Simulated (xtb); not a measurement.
**Frequency calculation of CH$_{6}$O$_{2}$SSi (charge +1)**

CH$_{6}$O$_{2}$SSi, charge +1, multiplicity 2, computed with GFN0-xTB (xtb 6.7.1).

The geometry was optimised with GFN0-xTB.

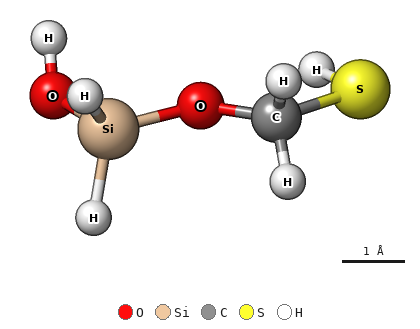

*The structure (ball-and-stick view, seen at a tilt).*

## Results in brief

```csv
quantity,value
outcome,converged
electrons treated,31
total energy,−15.304662 hartree
dispersion energy,−0.002512 hartree
basis functions,44
zero-point energy,0.064608 hartree
"wavenumbers, lowest and highest",20 and 3482 cm⁻¹
hardware,"1 thread of Intel Xeon (Granite Rapids), 64 GiB of memory available, shared host"
peak memory,0.068 GiB
```

## Input file (mol.xyz)
```
11

O     -0.234730     1.606815     1.869703
Si    -0.964494     0.626828     0.832000
O      0.230508    -0.005040    -0.042323
C      0.281265    -0.907560    -1.095711
S      1.894700    -1.084308    -1.817999
H      0.365869     1.284357     2.545493
H     -1.818500     1.532249     0.050122
H     -1.796988    -0.397899     1.472729
H     -0.014974    -1.925803    -0.794846
H     -0.379813    -0.628704    -1.932463
H      2.502457    -0.157834    -1.066005
```

Launch command:
```bash
xtb mol.xyz --gfn 0 --hess --chrg 1 --uhf 1 > run.log 2> xtb.err
```

## Log
```
* xtb version 6.7.1
   ID    Z sym.   atoms
    1    8 O      1, 3
    2   14 Si     2
    3    6 C      4
    4   16 S      5
    5    1 H      6-11

           -------------------------------------------------
          |                Calculation Setup                |
           -------------------------------------------------

          program call               : xtb mol.xyz --gfn 0 --hess --chrg 1 --uhf 1
          coordinate file            : mol.xyz
          omp threads                :                     1

           -------------------------------------------------
          |                 G F N 0 - x T B                 |
           -------------------------------------------------

      * Hamiltonian:
        H0-scaling (s, p, d)           2.000000    2.486800    2.270000
        zeta-weighting                 1.000000
      * Dispersion:
        s8                             2.850000
        a1                             0.800000
        a2                             4.600000
        s9                             0.000000
      * Repulsion:
        kExp                           1.500000
        rExp                           1.000000
      * Coulomb:
        alpha                          0.000000
        third order                    atomic
        anisotropic                    false
      * Polar bond correction:
        rad-shift                      0.053700
        strength                      -0.012900
        en-exp                         3.484700
        en-scale                       0.509700

          ...................................................
          :                      SETUP                      :
          :.................................................:
          :  # basis functions                  44          :
          :  # atomic orbitals                  42          :
          :  # shells                           24          :
          :  # electrons                        31          :
          :  electronic temp.          300.0000000     K    :
          :  accuracy                    1.0000000          :
          :  -> integral cutoff          0.2500000E+02      :
          :  -> integral neglect         0.1000000E-07      :
          ...................................................
  Checking positiv definite overlap ...  done.

         #    Occupation            Energy/Eh            Energy/eV
      -------------------------------------------------------------
         1        2.0000           -0.7446654             -20.2634
       ...           ...                  ...                  ...
        10        2.0000           -0.4927224             -13.4077
        11        2.0000           -0.4769902             -12.9796
        12        2.0000           -0.4512670             -12.2796
        13        2.0000           -0.4401909             -11.9782
        14        2.0000           -0.4284431             -11.6585
        15        2.0000           -0.4270432             -11.6204
        16        1.0000           -0.3957225             -10.7682 (HOMO)
        17                         -0.2289744              -6.2307 (LUMO)
        18                         -0.1976061              -5.3771
        19                         -0.1823321              -4.9615
        20                         -0.1794651              -4.8835
        21                         -0.1660436              -4.5183
       ...                                ...                  ...
        42                          0.7902503              21.5038
      -------------------------------------------------------------
                  HL-Gap            0.1667481 Eh            4.5374 eV
             Fermi-level            0.0000000 Eh            0.0000 eV

 EHT (total)                   0 d,  0 h,  0 min,  0.002 sec
 EHT setup                      ...        0 min,  0.000 sec (  2.275%)
 Coordination number            ...        0 min,  0.000 sec (  1.001%)
 EEQ model density              ...        0 min,  0.000 sec (  1.265%)
 D4 Dispersion                  ...        0 min,  0.000 sec (  3.664%)
 Integral evaluation            ...        0 min,  0.001 sec ( 30.220%)
 Cholesky factorization         ...        0 min,  0.000 sec (  1.357%)
 Zeroth order Hamiltonian       ...        0 min,  0.000 sec ( 11.023%)
 Gradient calculation           ...        0 min,  0.001 sec ( 45.961%)

         :::::::::::::::::::::::::::::::::::::::::::::::::::::
         ::                     SUMMARY                     ::
         :::::::::::::::::::::::::::::::::::::::::::::::::::::
         :: total energy             -15.304661714130 Eh    ::
         :: gradient norm              0.000240767261 Eh/a0 ::
         :: HOMO-LUMO gap              4.537446374842 eV    ::
         ::.................................................::
         :: H0 energy                -16.682957853017 Eh    ::
         :: repulsion energy           0.133243629920 Eh    ::
         :: electrostat energy         1.259608544536 Eh    ::
         :: -> Gsolv                   0.000000000000 Eh    ::
         ::    -> Gsasa                0.000000000000 Eh    ::
         ::    -> Gshift               0.000000000000 Eh    ::
         :: dispersion energy         -0.002512330446 Eh    ::
         :: short-range corr.         -0.012043705123 Eh    ::
         :: add. restraining           0.000000000000 Eh    ::
         :: total charge               1.000000000000 e     ::
         :::::::::::::::::::::::::::::::::::::::::::::::::::::

           -------------------------------------------------
          |                Numerical Hessian                |
           -------------------------------------------------
step length          :   0.00500
SCC accuracy         :   0.30000
Hessian scale factor :   1.00000
frozen atoms in %    :   0.00000    0
RMS gradient         :   0.00024
estimated CPU  time      0.00 min

writing file <hessian>.

 projected vibrational frequencies (cm⁻¹)
eigval :       -0.00    -0.00     0.00     0.00     0.00     0.00
eigval :       19.96    83.98    96.13   156.23   170.11   230.59
eigval :      276.52   467.56   562.69   615.74   655.28   661.93
eigval :      678.58   715.31   751.12   841.39   868.34  1064.66
eigval :     1124.81  1187.34  1340.14  1987.41  2064.12  2380.60
eigval :     2926.22  2950.95  3481.73
           -------------------------------------------------
          |                Property Printout                |
           -------------------------------------------------

    * Orbital Energies and Occupations

         #    Occupation            Energy/Eh            Energy/eV
      -------------------------------------------------------------
         1        2.0000           -0.7446654             -20.2634
       ...           ...                  ...                  ...
         4        2.0000           -0.6110100             -16.6264
         5        2.0000           -0.5865579             -15.9611
         6        2.0000           -0.5447781             -14.8242
         7        2.0000           -0.5330794             -14.5058
         8        2.0000           -0.5211079             -14.1801
         9        2.0000           -0.5108048             -13.8997
        10        2.0000           -0.4927224             -13.4077
        11        2.0000           -0.4769902             -12.9796
        12        2.0000           -0.4512670             -12.2796
        13        2.0000           -0.4401909             -11.9782
        14        2.0000           -0.4284431             -11.6585
        15        2.0000           -0.4270432             -11.6204
        16        1.0000           -0.3957225             -10.7682 (HOMO)
        17                         -0.2289744              -6.2307 (LUMO)
        18                         -0.1976061              -5.3771
        19                         -0.1823321              -4.9615
        20                         -0.1794651              -4.8835
        21                         -0.1660436              -4.5183
        22                         -0.1564955              -4.2585
        23                         -0.1196281              -3.2552
        24                         -0.0993962              -2.7047
        25                         -0.0930039              -2.5308
        26                         -0.0891828              -2.4268
        27                         -0.0709050              -1.9294
       ...                                ...                  ...
        42                          0.7902503              21.5038
      -------------------------------------------------------------
                  HL-Gap            0.1667481 Eh            4.5374 eV
             Fermi-level            0.0000000 Eh            0.0000 eV

     #   Z          covCN         q      C6AA      α(0)
     1   8 O        1.576    -0.550    23.869     6.605
     2  14 Si       3.421     0.732   135.902    22.048
     3   8 O        1.633    -0.437    21.428     6.261
     4   6 C        3.712     0.086    21.570     6.714
     5  16 S        1.907     0.128   133.498    19.481
     6   1 H        0.809     0.438     0.420     1.018
     7   1 H        0.917     0.068     2.110     2.272
     8   1 H        0.917     0.036     2.511     2.478
     9   1 H        0.924     0.154     1.368     1.829
    10   1 H        0.924     0.149     1.399     1.850
    11   1 H        0.922     0.198     1.109     1.647

 Mol. C6AA /au·bohr⁶  :       1945.548994
 Mol. C8AA /au·bohr⁸  :      72769.134724
 Mol. α(0) /au        :         72.202695

Wiberg/Mayer (AO) data.
largest (>0.10) Wiberg bond orders for each atom

 ---------------------------------------------------------------------------
     #   Z sym  total        # sym  WBO       # sym  WBO       # sym  WBO
 ---------------------------------------------------------------------------
     1   8 O    2.246 --     2 Si   1.227     6 H    0.963
     2  14 Si   4.218 --     1 O    1.227     3 O    1.145     8 H    0.892
                             7 H    0.887
     3   8 O    2.376 --     2 Si   1.145     4 C    1.007     5 S    0.148
     4   6 C    3.932 --     5 S    1.060     3 O    1.007     9 H    0.918
                            10 H    0.915
     5  16 S    2.309 --     4 C    1.060    11 H    0.961     3 O    0.148
     6   1 H    0.979 --     1 O    0.963
     7   1 H    0.916 --     2 Si   0.887
     8   1 H    0.921 --     2 Si   0.892
     9   1 H    0.992 --     4 C    0.918
    10   1 H    0.990 --     4 C    0.915
    11   1 H    0.990 --     5 S    0.961
 ---------------------------------------------------------------------------

Topologies differ in total number of bonds
Writing topology from bond orders to xtbtopo.mol

 dipole moment from electron density (au)
     X       Y       Z
   2.9137  -2.0840  -2.3929  total (Debye):   10.950

           -------------------------------------------------
          |               Frequency Printout                |
           -------------------------------------------------
 projected vibrational frequencies (cm⁻¹)
eigval :       -0.00    -0.00     0.00     0.00     0.00     0.00
eigval :       19.96    83.98    96.13   156.23   170.11   230.59
eigval :      276.52   467.56   562.69   615.74   655.28   661.93
eigval :      678.58   715.31   751.12   841.39   868.34  1064.66
eigval :     1124.81  1187.34  1340.14  1987.41  2064.12  2380.60
eigval :     2926.22  2950.95  3481.73
 reduced masses (amu)
   1: 21.82   2: 15.66   3: 25.33   4: 21.67   5: 23.68   6: 21.01   7: 14.19   8: 12.51
   9: 16.08  10:  2.26  11:  3.88  12: 17.07  13: 22.96  14:  6.51  15:  1.81  16: 15.28
  17:  5.15  18:  5.71  19:  6.27  20: 17.21  21: 16.67  22:  1.86  23:  5.35  24:  1.75
  25: 13.89  26:  2.66  27:  1.64  28:  2.02  29:  1.40  30:  1.95  31:  1.97  32:  1.48
  33:  1.90
 IR intensities (km·mol⁻¹)
   1: 10.43   2:  1.01   3:  7.33   4:  2.42   5:  8.64   6:  2.69   7:  2.62   8:  5.94
   9:  0.74  10:102.91  11: 66.41  12:  7.15  13:  0.43  14: 12.46  15: 20.10  16: 20.93
Molecule has no symmetry elements
It seems to be the C1 point group
  17: 85.00  18:  1.11  19: 38.84  20:  0.98  21: 21.32  22:  2.53  23: 19.02  24:  0.11
  25:  1.99  26:  1.41  27:  2.61  28:138.40  29:220.97  30: 78.66  31: 29.06  32: 54.72
  33:140.74
 Raman intensities (Ä⁴*amu⁻¹)
   1:  0.00   2:  0.00   3:  0.00   4:  0.00   5:  0.00   6:  0.00   7:  0.00   8:  0.00
   9:  0.00  10:  0.00  11:  0.00  12:  0.00  13:  0.00  14:  0.00  15:  0.00  16:  0.00
  17:  0.00  18:  0.00  19:  0.00  20:  0.00  21:  0.00  22:  0.00  23:  0.00  24:  0.00
  25:  0.00  26:  0.00  27:  0.00  28:  0.00  29:  0.00  30:  0.00  31:  0.00  32:  0.00
  33:  0.00
 output can be read by thermo (or use thermo option).
 writing <g98.out> molden fake output.
 recommended (thermochemical) frequency scaling factor: 1.0
           -------------------------------------------------
          |             Thermodynamic Functions             |
           -------------------------------------------------

c1  symmetry found (for desy threshold:  0.10E+00) used in thermo

          ...................................................
          :                      SETUP                      :
          :.................................................:
          :  # frequencies                          27      :
          :  # imaginary freq.                       0      :
          :  linear?                             false      :
          :  only rotor calc.                    false      :
          :  symmetry                               c1      :
          :  rotational number                       1      :
          :  scaling factor                  1.0000000      :
          :  rotor cutoff                   50.0000000 cm⁻¹ :
          :  imag. cutoff                  -20.0000000 cm⁻¹ :
          :.................................................:

    mode    ω/cm⁻¹     T·S(HO)/kcal·mol⁻¹    T·S(FR)/kcal·mol⁻¹   T·S(vib)
   ------------------------------------------------------------------------
       1     19.96    -1.97906 (  2.48%)    -1.32772 ( 97.52%)    -1.34386
       2     83.98    -1.13167 ( 88.84%)    -0.90274 ( 11.16%)    -1.10612
       3     96.13    -1.05283 ( 93.18%)    -0.86272 (  6.82%)    -1.03986
       4    156.23    -0.77368 ( 98.96%)    -0.71893 (  1.04%)    -0.77311
       5    170.11    -0.72579 ( 99.26%)    -0.69374 (  0.74%)    -0.72555
       6    230.59    -0.55884 ( 99.78%)    -0.60364 (  0.22%)    -0.55894
       7    276.52    -0.46365 ( 99.89%)    -0.54984 (  0.11%)    -0.46374
   ------------------------------------------------------------------------

   temp. (K)  partition function   enthalpy   heat capacity  entropy
                                   cal/mol     cal/K/mol   cal/K/mol   J/K/mol
 298.15  VIB   953.                 3756.711     21.753     23.971
         ROT  0.225E+06              888.752      2.981     27.475
         INT  0.215E+09             4645.463     24.734     51.446
         TR   0.112E+28             1481.254      4.968     39.990
         TOT                        6126.7171    29.7022    91.4356   382.5666

       T/K    H(0)-H(T)+PV         H(T)/Eh          T*S/Eh         G(T)/Eh
   ------------------------------------------------------------------------
    298.15    0.976355E-02    0.743711E-01    0.434440E-01    0.309271E-01
   ------------------------------------------------------------------------

         :::::::::::::::::::::::::::::::::::::::::::::::::::::
         ::                  THERMODYNAMIC                  ::
         :::::::::::::::::::::::::::::::::::::::::::::::::::::
         :: total free energy         -15.273734593493 Eh   ::
         ::.................................................::
         :: total energy              -15.304661714130 Eh   ::
         :: zero point energy           0.064607584572 Eh   ::
         :: G(RRHO) w/o ZPVE           -0.033680463935 Eh   ::
         :: G(RRHO) contrib.            0.030927120637 Eh   ::
         :::::::::::::::::::::::::::::::::::::::::::::::::::::

           -------------------------------------------------
          | TOTAL ENERGY              -15.304661714130 Eh   |
          | TOTAL ENTHALPY            -15.230290584308 Eh   |
          | TOTAL FREE ENERGY         -15.273734593493 Eh   |
          | GRADIENT NORM               0.000240767261 Eh/α |
          | HOMO-LUMO GAP               4.537446374842 eV   |
           -------------------------------------------------

------------------------------------------------------------------------
------------------------------------------------------------------------
 total:
 *  cpu-time:     0 d,  0 h,  0 min,  0.145 sec
 * ratio c/w:     1.000 speedup
 SCF:
 *  cpu-time:     0 d,  0 h,  0 min,  0.002 sec
 * ratio c/w:     1.000 speedup
 analytical hessian:
 *  cpu-time:     0 d,  0 h,  0 min,  0.135 sec
 * ratio c/w:     1.000 speedup
```

## File vibspectrum
```
$vibrational spectrum
#  mode     symmetry     wave number   IR intensity    selection rules
#                         cm**(-1)      (km*mol⁻¹)        IR
     1                      -0.00         0.00000          -
     2                      -0.00         0.00000          -
     3                       0.00         0.00000          -
     4                       0.00         0.00000          -
     5                       0.00         0.00000          -
     6                       0.00         0.00000          -
     7        a             19.96         2.62067         YES
     8        a             83.98         5.94457         YES
     9        a             96.13         0.73723         YES
    10        a            156.23       102.90952         YES
    11        a            170.11        66.41355         YES
    12        a            230.59         7.14543         YES
    13        a            276.52         0.42824         YES
    14        a            467.56        12.46193         YES
    15        a            562.69        20.09702         YES
    16        a            615.74        20.92643         YES
    17        a            655.28        84.99917         YES
    18        a            661.93         1.10605         YES
    19        a            678.58        38.84465         YES
    20        a            715.31         0.98102         YES
    21        a            751.12        21.31575         YES
    22        a            841.39         2.53436         YES
    23        a            868.34        19.02280         YES
    24        a           1064.66         0.10507         YES
    25        a           1124.81         1.98961         YES
    26        a           1187.34         1.41353         YES
    27        a           1340.14         2.61255         YES
    28        a           1987.41       138.40015         YES
    29        a           2064.12       220.97222         YES
    30        a           2380.60        78.66435         YES
    31        a           2926.22        29.05815         YES
    32        a           2950.95        54.72232         YES
    33        a           3481.73       140.74194         YES
$end
```

## Standard error
```
normal termination of xtb
```

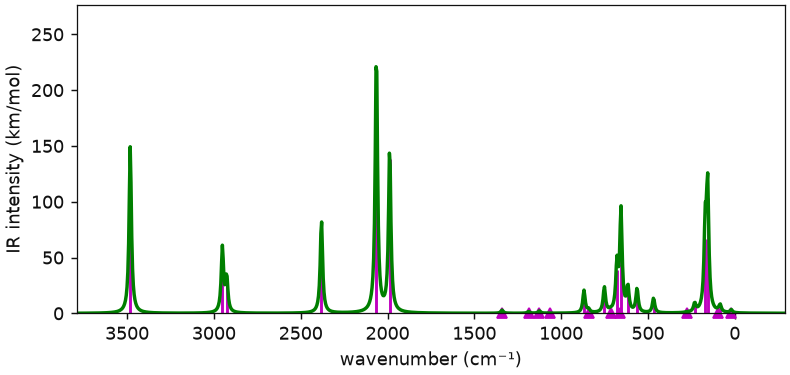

*Harmonic infrared spectrum, unscaled: sticks (degenerate modes added up, dark ones marked on the axis) with a Lorentzian envelope of 16 cm⁻¹ full width, scaled to the tallest stick.*

27 modes from 20 to 3482 cm⁻¹, none imaginary. The strongest line is at 2064 cm⁻¹ (221 km/mol).
